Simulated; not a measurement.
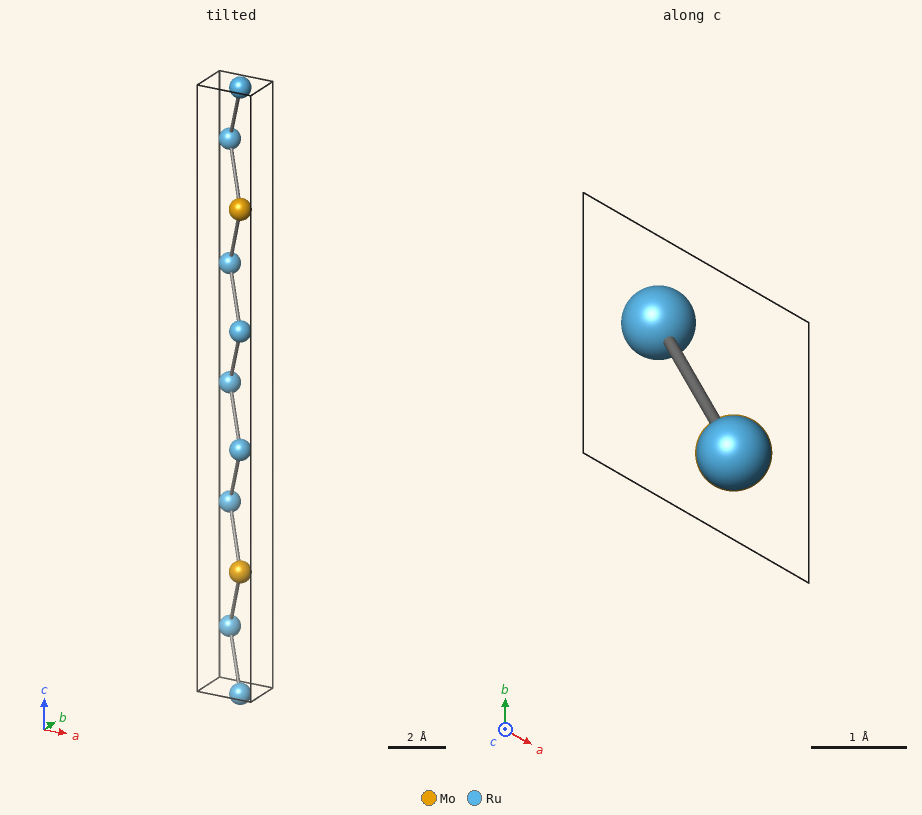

An orthographic ball-and-stick view of the structure, slightly off an axis and along the c axis. The lines enclose the conventional unit cell; boundary atoms appear with their images. Cell: a = 2.74 Å, b = 2.74 Å, c = 21.79 Å, α = 90.00°, β = 90.00°, γ = 120.00°.

The model was built from a structure type filled with these elements by a generator (whether the compound takes this form wasn't checked). Earlier steps of the study, as a rule a relaxation of our own, may have changed the cell and positions, so they can lie some per cent off the listed ones. It went into a calculation with the program.

Q: Describe the arrangement of the atoms.

A: The formula is MoRu4. Space group: P-6m2 (No. 187). Lattice: primitive hexagonal. Cell content 2 Mo, 8 Ru; Z = 2. The coordination shell of Mo holds six Mo and six Ru in an anticuboctahedral arrangement (about 2.7 Å to Mo, 2.7 Å to Ru). The numbers of neighbours within bonding distance are Ru 12. The bonds build a three-dimensional framework.

Setup: unnamed code, DFT PBE, scalar-relativistic, plane waves, PAW; an energy cutoff of 420 eV, k-points on an 18×18×2 grid, Gaussian smearing of 0.1 eV, no spin polarisation.

Q: Does it come out as a metal, or with a gap?

A: A metal: bands cross the Fermi level.

Q: What does a Bader analysis give?

A: Mo +0.41 e; Ru -0.20 to +0.01 e.

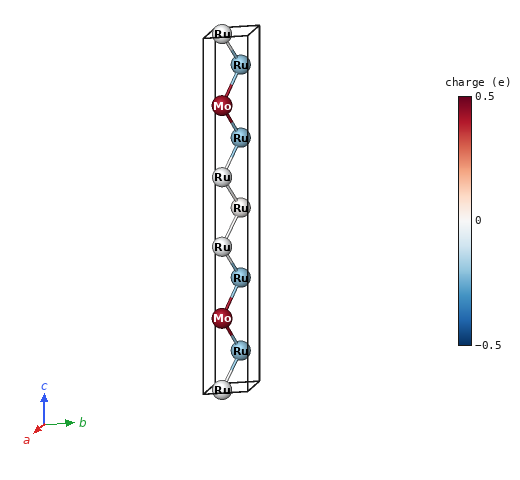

The atoms coloured by those charges. The run's cell of 10 atoms is drawn.

Q: Is the structure relaxed at this level of theory?

A: Yes. All forces vanish to within 0.01 eV/Å. The pressure is 0.0 GPa, close to zero.

Run time: the PBE single point behind this (10 atoms in its input) took 1.7 min of wall time on 4 threads of Intel Xeon Platinum 8259CL (Skylake/Cascade Lake), with a peak memory of 1.7 GiB. Command: `dft run input.yaml --threads 4 --pin off --max-ram 8192MiB --backend cpu --events-out ev --progress --plain --runs-dir out`. The host was shared, and the program was a development build.
